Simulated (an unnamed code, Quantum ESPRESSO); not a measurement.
# 1T-SnS2 on 1T-HfS2, AA stacking: the dipole at a withheld member of a series

Method. Quantum ESPRESSO 7.5, PBE, GBRV ultrasoft. Cell and atoms are relaxed without a field with a D3(BJ) correction and then held. Sawtooth field with dipole correction, 17 Å of vacuum in the starting cell, Fermi-Dirac smearing of 0.002 Ry; bands along a path at each field. The series steps the field along the normal.

```tsv
field along the normal	dipole (e Å)
0 V/Å	−0.002
0.05 V/Å	0.028
0.1 V/Å	0.058
0.2 V/Å	0.119
0.3 V/Å	0.179
```

To predict: What is the dipole at 0.4 V/Å?

By hand: The rows at 0.2 V/Å and 0.3 V/Å give a slope of (0.179 − (0.119))/(0.3 − (0.2)) = 0.6, so a straight line gives 0.239 e Å. A parabola through these and the row at 0.1 V/Å gives 0.238 e Å.

**Check.** 0.240 e Å. The line misses by −0.001 and the parabola by −0.002 e Å. Both misses are under 5 % of the step from the nearer row.

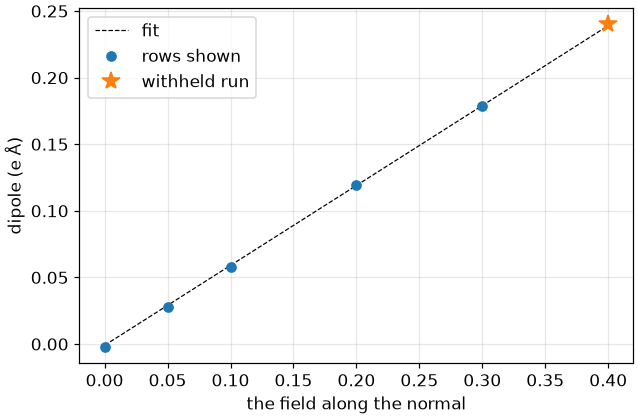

The rows shown, the fit and the withheld run.

Caveats: Ions are held; semilocal gaps are too small; in strong fields empty levels can belong to the vacuum; one stacking. The layers share one strained lattice. Members without a usable value, or on the other side of zero field or charge, are not listed.

Measured cost of this study's runs, whether or not they are used above (PBE, HfSnS4, 6 atoms), all on 4 MPI ranks of Arm Neoverse V2, shared host:

| program | run | k-mesh | cutoff | runs | wall time |
| --- | --- | --- | --- | --- | --- |
| Quantum ESPRESSO's pw.x | SCF | 12×12×1 | 40 Ry | 11 | 1.8 to 12 min each |
| Quantum ESPRESSO's pp.x | post-processing | – | – | 11 | 1.2 s each |
| Quantum ESPRESSO's pw.x | bands at fixed density | – | 40 Ry | 11 | 41 to 44 s each |

Each time is that of one step. Some steps read the files of earlier runs, which need not all be listed here.

[Logs are printed without paths, hosts, clocks, repeated set-up lines and the standing remarks that a program may print on its own settings, such as how far it seeks lower states.]
